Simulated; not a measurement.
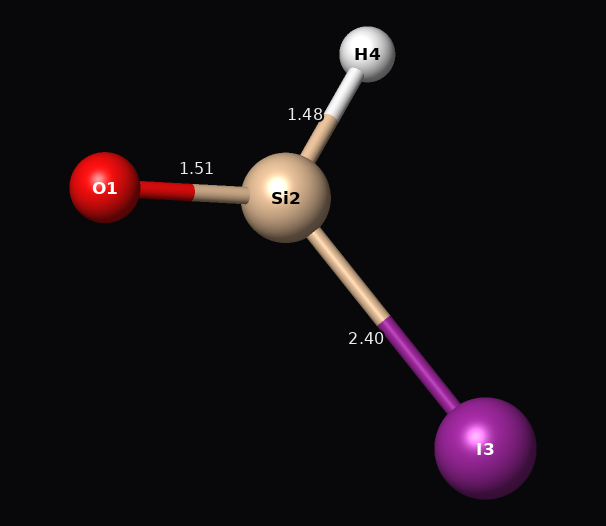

Bond lengths are marked in Å; every bond is drawn as one stick. Computed geometry: PBE0-D4/def2-TZVP optimisation. No frequency run is at hand to confirm it as a minimum.

> Which of the marked bonds are single, double, triple or aromatic?

O1–Si2 double; Si2–I3 single; Si2–H4 single.

> Write the SMILES.

O=[SiH]I

Time and hardware: the PBE0-D4/def2-TZVP relaxation behind this (4 atoms in its input) took 16 s of wall time on 2 threads of Arm Neoverse V2. The host was shared, and the program was a development build.
